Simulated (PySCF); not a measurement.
# AlHO: frequency calculation

- system: AlHO
- method: RKS PBE0-D4/def2-TZVP, density fitting (PySCF 2.14.0)

The geometry comes from this level: PBE0-D4/def2-TZVP.

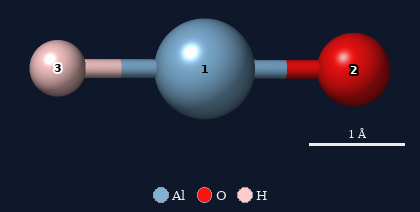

Fig. 1: The structure (ball-and-stick view, seen on its broad side; atoms are numbered from 1 in the order of the input). Sticks mark near contacts. Bond lengths as drawn: Al–H 1.57 Å and Al–O 1.59 Å.

The input
```python
import json, numpy as np
from pyscf import gto, scf, dft, mp, cc
EV, BOHR = 27.211386245988, 0.529177210903
mol = gto.M(atom="""
Al -0.741592 -0.323451 0.389337
O 0.272912 -1.274667 1.167719
H -1.740472 0.611175 -0.377330
""", basis="def2-tzvp", charge=0, spin=0, max_memory=7225, verbose=0)
def mean_field(mol, dm=None):
    mf = dft.RKS(mol, xc="pbe0").density_fit()
    mf.conv_tol = 1e-9; mf.grids.level = 4
    mf.kernel(dm0=dm)
    if not mf.converged: mf = mf.newton().run(mf.mo_coeff, mf.mo_occ)
    assert mf.converged
    return mf
def d4(mol):
    from pyscf.dispersion.dftd4 import DFTD4Dispersion
    real = gto.M(atom=[(mol.atom_pure_symbol(i), mol.atom_coord(i)) for i in range(3)], unit='B', charge=mol.charge, spin=None, basis='def2-svp', verbose=0)
    r = DFTD4Dispersion(real, xc="pbe0", atm=True).get_dispersion(grad=True); return r["energy"], r["gradient"]
def energy_and_gradient(mol, dm=None):
    mf = mean_field(mol, dm); e, g = d4(mol)
    return mf, (mf.e_tot + e) * EV, (mf.nuc_grad_method().kernel()[:3] + g) * EV / BOHR
out = {}
from pyscf.hessian import thermo
mf = mean_field(mol); n = mol.natm; h = mf.Hessian().kernel(); x0 = mol.atom_coords()
for i in range(n):
    for a in range(3):
        g = []
        for s in (1, -1):
            x = x0.copy(); x[i, a] += s * 0.005; g.append(d4(mol.set_geom_(x, unit='B', inplace=False))[1])
        h[i, :, a, :] += (g[0] - g[1]) / 0.01
for i in range(n): h[i, i] -= h[i].sum(0)  # translational sum rule: the analytic Hessian lacks the grid's response
w = thermo.harmonic_analysis(mol, h, imaginary_freq=False)['freq_wavenumber']; r = w[w > 0] * 1.239842e-4; T = [298.15, 498.15, 698.15, 898.15]
print("Vibrations: " + " ".join(f"{a:.2f}" for a in w) + f" cm⁻¹, zero-point energy {r.sum() / 2:.6f} eV")
A = [r.sum() / 2 + 8.617333e-5 * t * np.log(1 - np.exp(-r / 8.617333e-5 / t)).sum() for t in T]
out.update(energy=(mf.e_tot + d4(mol)[0]) * EV, converged=True, hessian=(h.transpose(0, 2, 1, 3).reshape(3 * n, -1) * EV / BOHR**2).round(5).tolist(), temperatures=T, free_energy=A)
out['s2'] = mf.spin_square()[0]; out['nelec'] = mol.nelec
print(f"Total energy {out['energy']:.6f} eV, <S^2> {out['s2']:.4f}")
json.dump(out, open("out.json", "w"), default=float)
```

Run on 4 threads of AMD EPYC, 23 GiB of memory available, shared host.

Launched with:
```bash
OMP_NUM_THREADS=4 python run.py
```

Log
```
Vibrations: 429.59 429.61 1097.10 1996.84 cm⁻¹, zero-point energy 0.245064 eV
Total energy -8655.101707 eV, <S^2> 0.0000
```

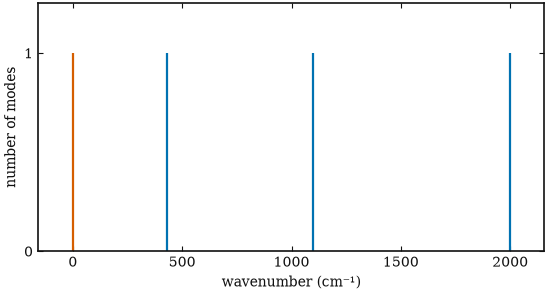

Fig. 2: Harmonic vibrational wavenumbers from the force constants; neighbouring modes closer than 9 cm⁻¹ are counted in one stick. 4 modes from 0i to 1997 cm⁻¹, none imaginary.

Summary

- outcome: converged
- total energy: −8655.1017 eV
- wall time: 8.9 s (CPU time 30 s)
- peak memory: 1 GiB
